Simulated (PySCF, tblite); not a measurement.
# C₅H₉GeNSi: geometry, infrared bands and NMR shifts

What infrared bands and NMR shifts should C₅H₉GeNSi (`C=[CH][Ge@@H]1[SiH2]C[C@@H]1C#N`) show?

The runs use tblite 0.8.0 and PySCF 2.14.0, with density-fitted response routines of our own; the level of theory stands in each step. All values are computed, except where a source is named. Atoms count from 0, in the outputs and in this text.

## Step 1: The molecule as given

17 atoms, charge 0, multiplicity 1; geometry from: force field or distance geometry start.

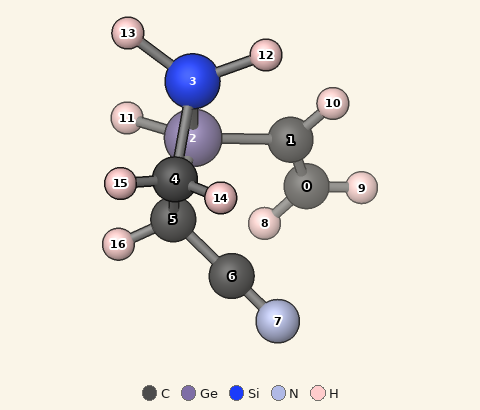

As it starts; carbon dark grey, germanium purple, silicon blue, nitrogen light blue, hydrogen pink, atoms numbered.

## Step 2: Relaxing the molecule with GFN2-xTB

Job settings and geometry (Å):

```
{"job": {"kind": "relax", "xc": "GFN2-xTB", "basis": "xTB"}, "charge": 0, "multiplicity": 1}
C      2.709600    -0.644300     0.978400
C      1.978400    -0.137000    -0.035100
Ge     0.261900    -0.869700    -0.448200
Si    -0.963400     0.559300    -1.747200
C     -1.951300     0.713700    -0.150700
C     -1.172000    -0.261300     0.750100
C     -0.601000     0.415000     1.925600
N     -0.149700     0.946400     2.860900
H      2.327500    -1.468800     1.576800
H      3.670700    -0.224800     1.216600
H      2.368300     0.683000    -0.613700
H      0.173100    -2.366000    -0.843700
H     -0.229600     1.779300    -2.065000
H     -1.700300    -0.144900    -2.802900
H     -1.933300     1.775900     0.203600
H     -2.996100     0.370400    -0.303000
H     -1.799800    -1.114200     1.067300
```

Launch:

```console
OMP_NUM_THREADS=1 python probes_run.py task.json out
```

One launch serves the whole session: the jobs run in the order shown.

The log of the run:

```text
step      E/eV     max force
  0    -591.50966    2.560
  1    -591.62022    5.279
  2    -591.69448    3.328
  3    -591.77660    1.520
  4    -591.82106    0.510
  5    -591.86562    0.661
  6    -591.91371    0.839
  7    -591.93891    0.472
  8    -591.96286    0.469
  9    -591.99038    0.520
 10    -592.01441    0.544
 11    -592.03089    0.335
 12    -592.04081    0.187
 13    -592.04721    0.233
 14    -592.05279    0.255
 15    -592.05713    0.227
 16    -592.06006    0.120
 17    -592.06206    0.116
 18    -592.06357    0.119
 19    -592.06485    0.130
 20    -592.06599    0.080
 21    -592.06696    0.092
 22    -592.06771    0.069
 23    -592.06834    0.091
 24    -592.06898    0.079
 25    -592.06972    0.085
 26    -592.07053    0.085
 27    -592.07125    0.056
 28    -592.07178    0.056
 29    -592.07218    0.047
 30    -592.07257    0.053
 31    -592.07297    0.043
 32    -592.07338    0.041
 33    -592.07383    0.055
 34    -592.07443    0.074
 35    -592.07531    0.086
 36    -592.07641    0.107
 37    -592.07743    0.091
 38    -592.07817    0.079
 39    -592.07877    0.075
 40    -592.07942    0.064
 41    -592.08008    0.084
 42    -592.08068    0.087
 43    -592.08121    0.074
 44    -592.08182    0.068
 45    -592.08260    0.066
 46    -592.08344    0.073
 47    -592.08419    0.084
 48    -592.08483    0.080
 49    -592.08549    0.060
 50    -592.08631    0.073
 51    -592.08732    0.083
 52    -592.08834    0.079
 53    -592.08917    0.074
 54    -592.08977    0.053
 55    -592.09024    0.055
 56    -592.09066    0.065
 57    -592.09105    0.079
 58    -592.09144    0.090
 59    -592.09192    0.079
 60    -592.09271    0.073
 61    -592.09305    0.061
 62    -592.09349    0.046
 63    -592.09381    0.045
 64    -592.09410    0.037
 65    -592.09426    0.028
 66    -592.09437    0.032
 67    -592.09449    0.035
 68    -592.09466    0.036
 69    -592.09491    0.052
 70    -592.09521    0.069
 71    -592.09554    0.067
 72    -592.09595    0.060
 73    -592.09650    0.062
 74    -592.09723    0.074
 75    -592.09811    0.076
 76    -592.09895    0.094
 77    -592.09989    0.101
 78    -592.10092    0.115
 79    -592.10266    0.125
 80    -592.10454    0.124
 81    -592.10627    0.136
 82    -592.10685    0.185
 83    -592.10860    0.096
 84    -592.11019    0.094
 85    -592.11385    0.142
 86    -592.11591    0.194
 87    -592.11830    0.120
 88    -592.12013    0.115
 89    -592.12193    0.130
 90    -592.12319    0.093
 91    -592.12506    0.101
 92    -592.12653    0.107
 93    -592.12773    0.108
 94    -592.12891    0.076
 95    -592.12992    0.098
 96    -592.13089    0.125
 97    -592.13158    0.099
 98    -592.13240    0.080
 99    -592.13318    0.108
100    -592.13387    0.080
101    -592.13474    0.070
102    -592.13537    0.051
103    -592.13579    0.068
104    -592.13617    0.091
105    -592.13645    0.270
106    -592.13703    0.056
107    -592.13738    0.138
108    -592.13767    0.079
109    -592.13782    0.038
110    -592.13809    0.094
111    -592.13845    0.120
112    -592.13879    0.078
113    -592.13903    0.045
114    -592.13922    0.043
115    -592.13939    0.064
116    -592.13954    0.061
117    -592.13969    0.052
118    -592.13984    0.044
119    -592.13999    0.051
120    -592.14010    0.032
121    -592.14019    0.032
122    -592.14025    0.020
123    -592.14031    0.017
124    -592.14036    0.017
125    -592.14045    0.017
126    -592.14054    0.017
127    -592.14061    0.014
128    -592.14065    0.013
129    -592.14068    0.012
130    -592.14071    0.013
131    -592.14075    0.018
132    -592.14078    0.016
133    -592.14082    0.016
134    -592.14085    0.013
135    -592.14088    0.015
136    -592.14092    0.017
137    -592.14096    0.026
138    -592.14100    0.026
139    -592.14103    0.018
140    -592.14105    0.011
141    -592.14106    0.010
142    -592.14107    0.009
```

Relaxation path: (not every step is listed)

```tsv
step	energy from step 0 (eV)	largest force (eV/Å)
0	0.0000	2.5598
1	-0.1106	5.2786
2	-0.1848	3.3280
3	-0.2669	1.5195
4	-0.3114	0.5101
5	-0.3560	0.6609
6	-0.4040	0.8387
7	-0.4292	0.4716
8	-0.4532	0.4691
20	-0.5563	0.0802
32	-0.5637	0.0414
44	-0.5722	0.0677
56	-0.5810	0.0649
68	-0.5850	0.0357
80	-0.5949	0.1236
92	-0.6169	0.1072
104	-0.6265	0.0914
116	-0.6299	0.0606
128	-0.6310	0.0131
137	-0.6313	0.0263
138	-0.6313	0.0262
139	-0.6314	0.0182
140	-0.6314	0.0112
141	-0.6314	0.0105
142	-0.6314	0.0088
```

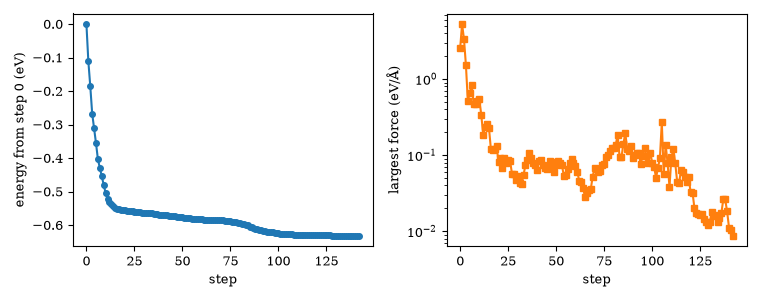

Energy and largest force along the relaxation.

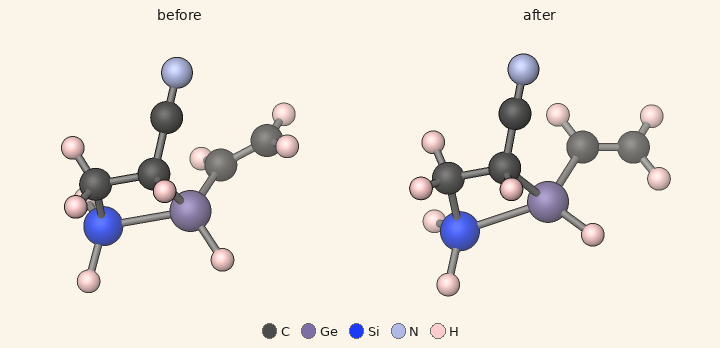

Before and after, at one scale.

Close pairs (by a distance rule), those that changed most:

```tsv
bond	before (Å)	after (Å)	change (Å)
Ge2–Si3	2.287	2.385	+0.098
Ge2–C5	1.965	2.058	+0.093
C5–C6	1.471	1.419	-0.052
C1–Ge2	1.912	1.961	+0.050
Si3–C4	1.884	1.917	+0.034
C4–H14	1.120	1.092	-0.028
C0–C1	1.349	1.322	-0.026
C4–H15	1.110	1.090	-0.020
```

The next job starts from the end point, and lists it.

## Step 3: Harmonic vibrations with GFN2-xTB

Job settings and geometry (Å):

```
{"job": {"kind": "ir", "xc": "GFN2-xTB", "basis": "xTB"}, "charge": 0, "multiplicity": 1}
C      3.043929    -0.836837     0.666736
C      1.985229    -0.092886     0.394400
Ge     0.315519    -0.793573    -0.359080
Si    -1.059945     0.401369    -1.897740
C     -1.895606     0.881521    -0.240120
C     -1.287218    -0.140782     0.754867
C     -0.946557     0.446327     2.001009
N     -0.615684     0.950559     2.977279
H      3.049200    -1.897766     0.467222
H      3.946602    -0.429273     1.097059
H      2.006261     0.968726     0.605026
H      0.418240    -2.321935    -0.246056
H     -0.495539     1.519180    -2.655374
H     -1.910325    -0.425575    -2.756719
H     -1.599391     1.891100     0.053365
H     -2.985519     0.862774    -0.225083
H     -1.976195    -0.970900     0.933135
```

The log of the run:

```text
mode    cm-1     km/mol
  1      39.3      1.98
  2      45.5      1.23
  3      67.8      2.18
  4      95.3      1.85
  5     131.5      1.71
  6     210.3      6.64
  7     252.2      1.53
  8     312.5      6.59
  9     342.1      5.95
 10     377.7     16.86
 11     412.4      2.70
 12     460.0      7.98
 13     482.0     63.87
 14     489.7    127.72
 15     524.8    132.03
 16     534.6     47.19
 17     572.5     81.07
 18     631.9    262.34
 19     644.0     80.78
 20     730.7     66.16
 21     748.8     25.44
 22     762.3    253.59
 23     905.7     18.68
 24     952.4     30.79
 25     985.5     13.25
 26    1011.9     16.70
 27    1015.5     19.11
 28    1070.2     12.05
 29    1112.2     19.42
 30    1202.7      5.91
 31    1240.6      7.38
 32    1260.5      8.28
 33    1396.5      4.66
 34    1471.5      4.79
 35    1646.8     12.81
 36    1750.2    541.30
 37    2235.2    195.53
 38    2242.9    426.96
 39    2372.1    338.52
 40    2925.4     18.33
 41    2964.1     32.27
 42    2986.1     25.23
 43    3026.8     32.54
 44    3062.1     26.89
 45    3084.4     42.84
```

The strongest bands and the atoms that carry them (share of the mass-weighted mode):

```tsv
cm⁻¹	km/mol	atoms
490	127.7	H11 46 %, H13 20 %, C6 16 %
525	132.0	C1 29 %, H11 16 %, Ge2 14 %
632	262.3	H11 33 %, H13 20 %, H12 15 %, C5 13 %
762	253.6	H12 38 %, H13 35 %, Si3 13 %
1750	541.3	H11 97 %
2235	195.5	H13 79 %, H12 19 %
2243	427.0	H12 78 %, H13 18 %
2372	338.5	C6 60 %, N7 39 %
```

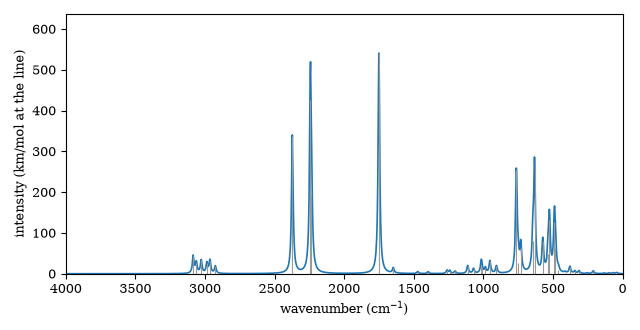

The infrared spectrum from these modes, unscaled. Lines are broadened to a width of 14 cm⁻¹ (Lorentzian).

## Step 4: NMR shieldings: PBE0/pcSseg-1

Settings changed since step 3:

```diff
@@ -1,2 +1,2 @@
-{"job": {"kind": "ir", "xc": "GFN2-xTB", "basis": "xTB"}, "charge": 0, "multiplicity": 1}
+{"job": {"kind": "nmr", "xc": "PBE0", "basis": "pcSseg-1"}, "charge": 0, "multiplicity": 1}
 C      3.043929    -0.836837     0.666736
```

With the program's defaults for keys left out, this is: GIAO PBE0/pcSseg-1 NMR shielding, non-relativistic, gas phase.

The log of the run:

```text
coarse grid: 67096 points
cycle   1  E = -2616.0831898754  dE =  1.988e-01  |g| = 9.779e-01  |ddm| = 4.007e+00
cycle   2  E = -2615.9223228589  dE =  1.609e-01  |g| = 1.267e+00  |ddm| = 1.576e+00
cycle   3  E = -2616.1607415624  dE = -2.384e-01  |g| = 3.863e-01  |ddm| = 1.212e+00
cycle   4  E = -2616.1912645785  dE = -3.052e-02  |g| = 9.404e-02  |ddm| = 3.267e-01
cycle   5  E = -2616.1929189054  dE = -1.654e-03  |g| = 1.345e-02  |ddm| = 8.806e-02
cycle   6  E = -2616.1929664426  dE = -4.754e-05  |g| = 4.307e-03  |ddm| = 1.884e-02
cycle   7  E = -2616.1929699682  dE = -3.526e-06  |g| = 2.061e-03  |ddm| = 4.689e-03
final grid: 140344 points
cycle   8  E = -2616.1929949824  dE =  2.086e-06  |g| = 3.540e-03  |ddm| = 5.508e-03
cycle   9  E = -2616.1929879576  dE =  7.025e-06  |g| = 6.317e-03  |ddm| = 8.095e-03
cycle  10  E = -2616.1929982630  dE = -1.031e-05  |g| = 2.504e-04  |ddm| = 4.987e-03
cycle  11  E = -2616.1929982810  dE = -1.802e-08  |g| = 6.331e-05  |ddm| = 3.419e-04
cycle  12  E = -2616.1929982816  dE = -5.793e-10  |g| = 2.034e-05  |ddm| = 5.460e-05
converged SCF energy = -2616.1929982816

GIAO shielding tensors (ppm)
atom      isotropic    diamagn.    paramagn.     s11        s22        s33       span
  0 C       43.247     254.285    -211.038    -79.233     49.196    159.777    239.010
  1 C       45.286     260.624    -215.338    -67.718     32.782    170.794    238.513
  2 Ge    1402.478    2757.966   -1355.488   1352.530   1416.385   1438.519     85.989
  3 Si     387.130     879.502    -492.372    329.269    376.480    455.642    126.374
  4 C      168.998     252.975     -83.978    145.716    164.413    196.864     51.148
  5 C      168.339     255.227     -86.887    144.982    176.975    183.061     38.079
  6 C       59.718     260.374    -200.655    -62.818    -54.326    296.299    359.118
  7 N      -31.862     341.595    -373.456   -185.973   -165.811    256.199    442.173
  8 H       25.520      31.379      -5.859     21.516     24.142     30.901      9.385
  9 H       25.008      28.621      -3.612     21.676     24.079     29.271      7.595
 10 H       24.739      33.819      -9.080     22.439     23.411     28.367      5.928
 11 H       26.292      30.873      -4.581     20.426     22.012     36.438     16.013
 12 H       26.776      28.168      -1.392     23.493     24.098     32.738      9.245
 13 H       26.828      28.434      -1.606     23.918     24.518     32.050      8.132
 14 H       29.650      31.029      -1.380     26.044     28.544     34.361      8.317
 15 H       29.664      29.077       0.587     24.933     27.057     37.002     12.068
 16 H       28.979      31.407      -2.428     25.799     27.228     33.910      8.111
```

It took 78 s on 1 thread of Arm Neoverse N1, shared host; peak memory 0.88 GiB.

The references, computed at this level on geometries of the same kind, shield at (ppm): ¹H TMS 31.72, ¹³C TMS 186.9, ²⁹Si TMS 349.2, ¹⁵N NH3 267.7, ⁷³Ge GeMe4 1331. Their shielding less the atom's gives the shift. The references are single molecules in the gas phase, so shifts against H2O, NH3, PH3, H3PO4 or CFCl3 are not on the usual liquid scales and can be off by tens of ppm.

```tsv
atoms	environment	σ (ppm)	δ (ppm)
C0	terminal =CH2 carbon	43.2	143.7
C1	alkene CH	45.3	141.6
C6	nitrile carbon	59.7	127.2
C5	sp3 CH bonded to Ge, α to a nitrile	168.3	18.6
C4	sp3 CH2 bonded to Si	169.0	17.9
H10	hydrogen on an alkene CH	24.74	6.98
H9	hydrogen on a terminal =CH2 carbon	25.01	6.71
H8	hydrogen on a terminal =CH2 carbon	25.52	6.20
H11	hydrogen on a germanium bonded to 2 C, Si, in a 4-membered ring	26.29	5.42
H12	hydrogen on a silicon bonded to C, Ge, in a 4-membered ring	26.78	4.94
H13	hydrogen on a silicon bonded to C, Ge, in a 4-membered ring	26.83	4.89
H16	hydrogen on an sp3 CH bonded to Ge, α to a nitrile	28.98	2.74
H14	hydrogen on an sp3 CH2 bonded to Si	29.65	2.07
H15	hydrogen on an sp3 CH2 bonded to Si	29.66	2.05
Ge2	germanium bonded to 2 C, Si, H, in a 4-membered ring	1402	-72
Si3	silicon bonded to C, Ge, 2 H, in a 4-membered ring	387.1	-38.0
N7	nitrile nitrogen	-31.9	299.6
```

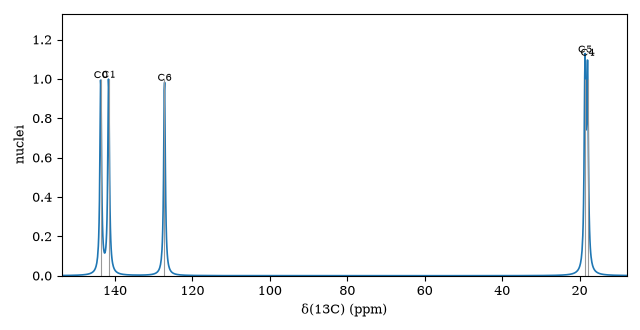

¹³C lines at the computed shifts, without couplings. Lines are broadened to a width of 0.50 ppm (Lorentzian).

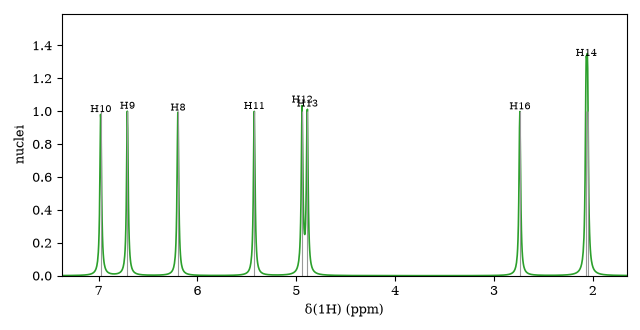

¹H lines at the computed shifts, without couplings. Lines are broadened to a width of 0.02 ppm (Lorentzian).

Charges from the same density, by scheme (e):

```tsv
atoms	Mulliken	IAO	Hirshfeld	ESP fit
C0	-0.12	-0.27	-0.08	-0.37
C1	-0.48	-0.36	-0.13	-0.13
Ge2	0.29	0.49	0.28	0.03
Si3	0.56	0.48	0.27	0.31
C4	-0.43	-0.52	-0.15	-0.33
C5	-0.52	-0.37	-0.09	0.07
C6	0.16	0.14	0.06	0.25
N7	-0.26	-0.28	-0.25	-0.47
```

IAO charges:

C0 -0.27; C1 -0.36; Ge2 0.49; Si3 0.48; C4 -0.52; C5 -0.37; C6 0.14; N7 -0.28; H8 0.15; H9 0.16; H10 0.16; H11 -0.07; H12 -0.10; H13 -0.10; H14 0.16; H15 0.16; H16 0.18

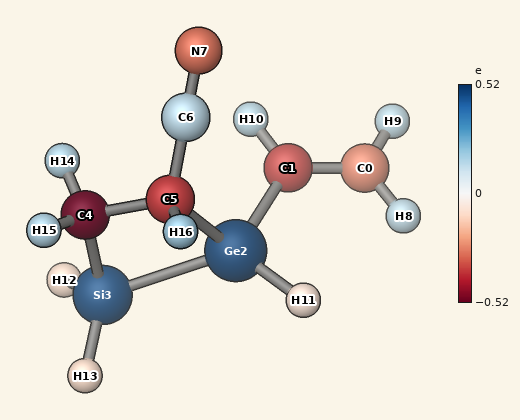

IAO charges, as colours on the atoms.

Mayer bond orders: C0–C1 1.95, C1–Ge2 0.90, Ge2–Si3 0.88, Si3–C4 0.91, C4–C5 0.94, C5–C6 1.00, C6–N7 3.04, C5–Ge2 0.79.

Ring of atoms Ge2, Si3, C4, C5: NICS(0) 1.2, NICS(1) -0.6, NICS(1)zz 6.8 ppm (means of both faces).

## Step 5: Results

```
                                 quantity                                                     value
strongest single infrared mode (GFN2-xTB)                                     1750 cm⁻¹, 541 km/mol
             zero-point energy (GFN2-xTB)                                             72.6 kcal/mol
   ¹³C shifts against TMS (PBE0/pcSseg-1)                       143.7, 141.6, 127.2, 18.6, 17.9 ppm
    ¹H shifts against TMS (PBE0/pcSseg-1)  6.98, 6.71, 6.20, 5.42, 4.94, 4.89, 2.74, 2.07, 2.05 ppm
⁷³Ge shifts against GeMe4 (PBE0/pcSseg-1)                                                   -72 ppm
  ²⁹Si shifts against TMS (PBE0/pcSseg-1)                                                 -38.0 ppm
   ¹⁵N shifts against NH3 (PBE0/pcSseg-1)                                                 299.6 ppm
```

**Reading.** Over 142 steps the energy fell by 0.631 eV; of the close pairs, Ge2–Si3 changed most, 2.287 to 2.385 Å. All 45 modes are real, so the xTB geometry is a minimum. The strongest single mode, at 1750 cm⁻¹, moves mainly H11. Unscaled tight-binding wavenumbers are off by several per cent, some by more. Its intensities can rank the bands wrongly. C0 (terminal =CH2 carbon) lies farthest downfield among carbon, at 143.7 ppm; the olefinic region. H10 (hydrogen on an alkene CH) lies farthest downfield among hydrogen, at 6.98 ppm; olefinic region. At PBE0/pcSseg-1: The widest tensor belongs to N7: span 442 ppm, with a paramagnetic part of -373 ppm. Spin-orbit coupling is left out, which matters for shieldings and couplings at and beside the heavy atoms.
